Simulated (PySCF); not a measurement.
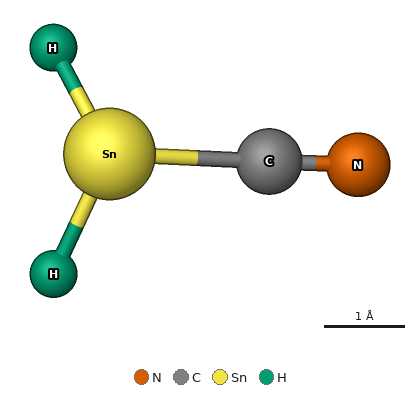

Fig. 1: The structure as given in the input (ball-and-stick view, seen on its broad side). Sticks mark near contacts. Bond lengths as drawn: C–N 1.15 Å, C–Sn 2.12 Å and H–Sn 1.71 Å.

# CH2NSn: excited-state calculation

The run: excited-state calculation of CH2NSn, multiplicity 2, SMILES N#[C][SnH2]. Method and program: TDDFT (B3LYP)/STO-3G, UKS (PySCF 2.14.0).

The geometry comes from this level: PBE0-D4/def2-TZVP.

Input (calc.py):
```python
# N#[C][SnH2]
from pyscf import gto, dft, tdscf

mol = gto.M(
    atom=[
    ('N', (0.833800, -1.535700, 1.665600)),
    ('C', (0.506000, -0.851500, 0.796000)),
    ('Sn', (0.009600, 0.331100, -0.886300)),
    ('H', (-1.648500, 0.038200, -1.184000)),
    ('H', (0.349000, 1.944400, -0.432600)),
],
    charge=0,
    max_memory=1860,
    basis='sto-3g',
    spin=1,
    verbose=3,
)

myscf = dft.UKS(mol)
myscf.xc = 'b3lyp'
myscf.grids.level = 4
myscf.conv_tol = 1e-10
myscf.kernel()
if not myscf.converged:
    myscf = myscf.newton().run(myscf.mo_coeff, myscf.mo_occ)

energy = myscf.e_tot
print('E = %.10f Eh' % energy)

td = tdscf.TDDFT(myscf)
td.nstates = 3
td.kernel()
td.analyze()
roots = td.e * 27.211386
osc = td.oscillator_strength()
print('state   eV      nm      f')
for i, (w, f) in enumerate(zip(roots, osc), 1):
    print('%3d %9.4f %8.1f %9.5f' % (i, w, 1239.842 / w, f))
```

Run on 1 thread of Arm Neoverse V2, 24 GiB of memory available, shared host.

Command:
```bash
OMP_NUM_THREADS=1 python calc.py
```

Output:
```
WARN: HOMO -0.453004974200866 >= LUMO -0.453004974200895

converged SCF energy = -6058.12879258623  <S^2> = 0.75119009  2S+1 = 2.0011897
E = -6058.1287925862 Eh
Excitation energies (eV)
[4.29667398 4.64597839 5.07323432]

** Excitation energies and oscillator strengths **
state   eV      nm      f
  1    4.2967    288.6   0.00091
  2    4.6460    266.9   0.00010
  3    5.0732    244.4   0.01739
```

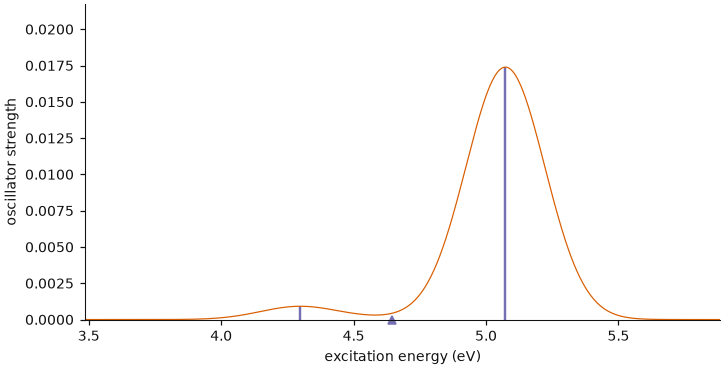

Fig. 2: Computed excitations as sticks (degenerate states added up, dark ones marked on the axis), with a Gaussian envelope of 0.35 eV full width at half maximum, scaled to the tallest. Of the 3 states the lowest lies at 4.30 eV (f = 0.001); the strongest line is at 5.07 eV, or 244 nm (f = 0.017).

Results in brief:

| quantity | value |
| --- | --- |
| outcome | converged |
| total energy | −6058.128793 hartree |
| basis functions | 39 |
| ⟨S²⟩ | 0.751 |
| dipole moment | 4.07 D |
| lowest excitation | 4.30 eV |
| wall time | 67 s |
| peak memory | 0.36 GiB |

The record of the run, not the program, notes: no relativistic term for heavy atoms.
